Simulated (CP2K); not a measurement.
**NSF3 (thiazyl trifluoride) at B3LYP/6-31G(d) (spherical functions)**

What is the vertical singlet–triplet gap of NSF3 (thiazyl trifluoride) at B3LYP/6-31G* (spherical functions)? 

The results are computed with CP2K 2026.2.

8 further runs of the same task are left out: 7 that didn't finish, 1 set aside as unsound or not needed.

### Step 1. The system as given

The species is NSF3 (5 atoms), meant as a singlet with charge 0. As SMILES, `N#S(F)(F)F`. The shape is that of a PBE0-D4/def2-TZVP optimisation.

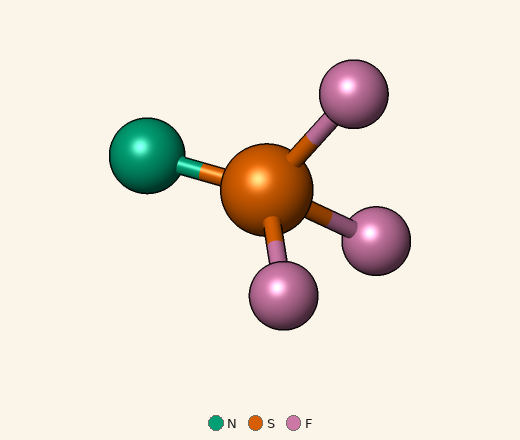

The structure, seen from a chosen angle (nitrogen teal, sulfur orange, fluorine pink).

### Step 2. The energy at B3LYP/6-31G(d) (spherical functions)

The input, molecule.xyz:

```xyz
5

N     -0.349630    -0.004150     1.591380
S     -0.047340    -0.000560     0.215490
F      1.023370    -0.939300    -0.408980
F     -1.108620    -0.317610    -0.875740
F      0.482210     1.261610    -0.522150
```

The input, qs.inp:

```
&FORCE_EVAL
  METHOD Quickstep
  &DFT
    BASIS_SET_FILE_NAME ./6_31gs.basis
    POTENTIAL_FILE_NAME POTENTIAL
    &QS
      METHOD GAPW
      EPS_DEFAULT 1.0E-10
    &END QS
    &MGRID
      CUTOFF 280
      REL_CUTOFF 50
      NGRIDS 4
    &END MGRID
    # isolated system
    &POISSON
      PERIODIC NONE
      POISSON_SOLVER MULTIPOLE
    &END POISSON
    # SCF settings
    &SCF
      SCF_GUESS ATOMIC
      EPS_SCF 1.0E-07
      MAX_SCF 80
      ADDED_MOS 10
      &DIAGONALIZATION
        ALGORITHM STANDARD
      &END DIAGONALIZATION
      &MIXING
        METHOD DIRECT_P_MIXING
        ALPHA 0.4
      &END MIXING
    &END SCF
    # exchange and correlation
    &XC
      &XC_FUNCTIONAL
        &HYB_GGA_XC_B3LYP
        &END HYB_GGA_XC_B3LYP
      &END XC_FUNCTIONAL
      # exact exchange
      &HF
        FRACTION 0.2
        &SCREENING
          EPS_SCHWARZ 1.0E-10
        &END SCREENING
        &MEMORY
          MAX_MEMORY 1050
        &END MEMORY
      &END HF
    &END XC
    &PRINT
      &MOMENTS
        PERIODIC F
        REFERENCE COM
        MAX_MOMENT 1
      &END MOMENTS
      &MO ON
        ENERGIES T
        OCCUPATION_NUMBERS T
        NDIGITS 6
        &EACH
          QS_SCF 0
        &END EACH
        ADD_LAST NUMERIC
      &END MO
      &LOWDIN ON
      &END LOWDIN
      &HIRSHFELD OFF
      &END HIRSHFELD
    &END PRINT
  &END DFT
  &SUBSYS
    # box in angstrom
    &CELL
      ABC 9.1 9.2 9.5
      PERIODIC NONE
    &END CELL
    &TOPOLOGY
      COORD_FILE_NAME molecule.xyz
      COORD_FILE_FORMAT XYZ
      &CENTER_COORDINATES
      &END CENTER_COORDINATES
    &END TOPOLOGY
    &KIND N
      BASIS_SET 6-31Gs
      POTENTIAL ALL
      LEBEDEV_GRID 194
      RADIAL_GRID 100
    &END KIND
    &KIND S
      BASIS_SET 6-31Gs
      POTENTIAL ALL
      LEBEDEV_GRID 194
      RADIAL_GRID 100
    &END KIND
    &KIND F
      BASIS_SET 6-31Gs
      POTENTIAL ALL
      LEBEDEV_GRID 194
      RADIAL_GRID 100
    &END KIND
  &END SUBSYS
&END FORCE_EVAL
&GLOBAL
  PROJECT_NAME qs
  RUN_TYPE ENERGY
  PRINT_LEVEL MEDIUM
&END GLOBAL
```

Run with:

```bash
OMP_NUM_THREADS=1 cp2k.psmp -i qs.inp -o qs.out
```

Log, cut to the lines that bear on the results:

```text
CP2K| version string:                                       CP2K version 2026.2
[...]
 GLOBAL| Method name                                                        CP2K
[...]
 GLOBAL| Run type                                                         ENERGY
[...]
 DFT| Spin restricted Kohn-Sham (RKS) calculation                            RKS
 DFT| Multiplicity                                                             1
[...]
 DFT| Charge                                                                   0
[...]
 FUNCTIONAL| HYB_GGA_XC_B3LYP:
[...]
 QS| Method:                                                                GAPW
[...]
 QS| Density cutoff [a.u.]:                                                140.0
[...]
 QS| Relative density cutoff [a.u.]:                                        25.0
[...]
                             - Atoms:                                          5
[...]
                             - Spherical basis functions:                     74
[...]
 Number of electrons:                                                         50
[...]
     1 P_Mix/Diag. 0.40E+00    4.1     0.43706395      -753.5685776675 -7.54E+02
[...]
    15 DIIS/Diag.  0.97E-07    1.1     0.00000005      -752.2952743486 -3.41E-13
  *** SCF run converged in    15 steps ***
[...]
  Overlap energy of the core charge distribution:               0.00000758664693
  Self energy of the core charge distribution:               -533.43323792641922
  Core Hamiltonian energy:                                   -249.24400701571642
  Hartree energy:                                              73.16350987423908
  Exchange-correlation energy:                                -13.11252429318511
  Hartree-Fock Exchange energy:                               -12.37033605028023
[...]
                     Mulliken Population Analysis
 #  Atom  Element  Kind  Atomic population                           Net charge
       1     N        1          7.417310                             -0.417310
       2     S        2         14.756475                              1.243525
       3     F        3          9.275442                             -0.275442
       4     F        3          9.275378                             -0.275378
       5     F        3          9.275395                             -0.275395
 # Total charge                             50.000000                 -0.000000
[...]
  Dipole moment [Debye]
    X=  0.4459577E+00 Y=  0.6227890E-02 Z= -0.2015684E+01  Total=      2.0644364
 ENERGY| Total FORCE_EVAL ( QS ) energy [hartree]           -752.295274348591875
[...]
```

It took 20 s on 1 thread of Arm Neoverse V1, shared host; peak memory 0.5 GiB.

### Step 3. The triplet

The input, run.inp:

```
&GLOBAL
  PROJECT run
  RUN_TYPE ENERGY
  PRINT_LEVEL MEDIUM
&END GLOBAL

&FORCE_EVAL
  METHOD QS
  &DFT
    BASIS_SET_FILE_NAME ./6_31gs.basis
    POTENTIAL_FILE_NAME POTENTIAL
    CHARGE 0
    MULTIPLICITY 3
    UKS T
    &QS
      METHOD GAPW
      EPS_DEFAULT 1.0E-10
    &END QS
    &MGRID
      CUTOFF 280
      REL_CUTOFF 50
      NGRIDS 4
    &END MGRID
    &POISSON
      PERIODIC NONE
      POISSON_SOLVER MULTIPOLE
    &END POISSON
    &SCF
      SCF_GUESS ATOMIC
      EPS_SCF 1.0E-06
      MAX_SCF 40
      &OT ON
        MINIMIZER DIIS
        PRECONDITIONER FULL_ALL
      &END OT
      &OUTER_SCF
        EPS_SCF 1.0E-06
        MAX_SCF 5
      &END OUTER_SCF
    &END SCF
    &XC
      &XC_FUNCTIONAL
        &HYB_GGA_XC_B3LYP
        &END HYB_GGA_XC_B3LYP
      &END XC_FUNCTIONAL
      &HF
        FRACTION 0.2
        &SCREENING
          EPS_SCHWARZ 1.0E-10
          SCREEN_ON_INITIAL_P F
        &END SCREENING
        &INTERACTION_POTENTIAL
          POTENTIAL_TYPE COULOMB
        &END INTERACTION_POTENTIAL
        &MEMORY
          MAX_MEMORY 1050
        &END MEMORY
      &END HF
    &END XC
    &PRINT
      &MOMENTS
        PERIODIC F
        REFERENCE COM
        MAX_MOMENT 1
      &END MOMENTS
      &MO_CUBES
        NLUMO 3
        NHOMO -1
        WRITE_CUBE F
      &END MO_CUBES
      &LOWDIN ON
      &END LOWDIN
      &HIRSHFELD OFF
      &END HIRSHFELD
      &MO_MOLDEN ON
        NDIGITS 8
        NLUMO 3
      &END MO_MOLDEN
    &END PRINT
  &END DFT
  &SUBSYS
    &CELL
      ABC [angstrom] 9.1 9.2 9.5
      PERIODIC NONE
    &END CELL
    &COORD
      N     -0.349630    -0.004150     1.591380
      S     -0.047340    -0.000560     0.215490
      F      1.023370    -0.939300    -0.408980
      F     -1.108620    -0.317610    -0.875740
      F      0.482210     1.261610    -0.522150
    &END COORD
    &TOPOLOGY
      &CENTER_COORDINATES
      &END CENTER_COORDINATES
    &END TOPOLOGY
    &KIND N
      BASIS_SET 6-31Gs
      POTENTIAL ALL
      LEBEDEV_GRID 194
      RADIAL_GRID 100
    &END KIND
    &KIND S
      BASIS_SET 6-31Gs
      POTENTIAL ALL
      LEBEDEV_GRID 194
      RADIAL_GRID 100
    &END KIND
    &KIND F
      BASIS_SET 6-31Gs
      POTENTIAL ALL
      LEBEDEV_GRID 194
      RADIAL_GRID 100
    &END KIND
  &END SUBSYS
&END FORCE_EVAL
```

Run with:

```bash
OMP_NUM_THREADS=1 cp2k.psmp -i run.inp > run.out 2>&1
```

Log, cut to the lines that bear on the results:

```text
CP2K| version string:                                       CP2K version 2026.2
[...]
 GLOBAL| Method name                                                        CP2K
[...]
 GLOBAL| Run type                                                         ENERGY
[...]
 DFT| Spin unrestricted (spin-polarized) Kohn-Sham calculation               UKS
 DFT| Multiplicity                                                             3
[...]
 DFT| Charge                                                                   0
[...]
 FUNCTIONAL| HYB_GGA_XC_B3LYP:
[...]
 QS| Method:                                                                GAPW
[...]
 QS| Density cutoff [a.u.]:                                                140.0
[...]
 QS| Relative density cutoff [a.u.]:                                        25.0
[...]
                             - Atoms:                                          5
[...]
                             - Spherical basis functions:                     74
[...]
 Number of electrons:                                                         26
[...]
     1 OT DIIS     0.15E+00    5.0     0.24255544      -722.3205269203 -7.22E+02
[...]
    25 OT DIIS     0.15E+00    1.9     0.00000097      -752.0796125671 -2.29E-09
  *** SCF run converged in    25 steps ***
[...]
  Overlap energy of the core charge distribution:               0.00000758664693
  Self energy of the core charge distribution:               -533.43323792641922
  Core Hamiltonian energy:                                   -248.63328257333990
  Hartree energy:                                              72.78986293665855
  Exchange-correlation energy:                                -13.16561893002587
  Hartree-Fock Exchange energy:                               -12.38796411469011
[...]
  Dipole moment [Debye]
    X= -0.2941410E-01 Y=  0.1727357E-01 Z= -0.3718462E+00  Total=      0.3734075
[...]
 HOMO - LUMO gap [eV] :    2.573412
 ENERGY| Total FORCE_EVAL ( QS ) energy [hartree]           -752.079612567095069
[...]
```

Run time: 2.2 min. Hardware: 1 thread of Arm Neoverse V1, shared host; peak memory 0.6 GiB.

### Step 4. What came out

At B3LYP/6-31G* (spherical functions):

```
                                        quantity          value
                           singlet: total energy  -752.29527 Eh
                          singlet: dipole moment         2.06 D
                            singlet: HOMO energy       -9.11 eV
                            singlet: LUMO energy       -1.15 eV
                          singlet: HOMO–LUMO gap        7.96 eV
                           triplet: total energy  -752.07961 Eh
                          triplet: dipole moment         0.37 D
     triplet: HOMO energy (highest over α and β)       -3.24 eV
                                   triplet: ⟨S²⟩          2.004
vertical energy of the triplet above the singlet       5.868 eV
```

At this shape the triplet lies 5.87 eV (566 kJ/mol) above the singlet.
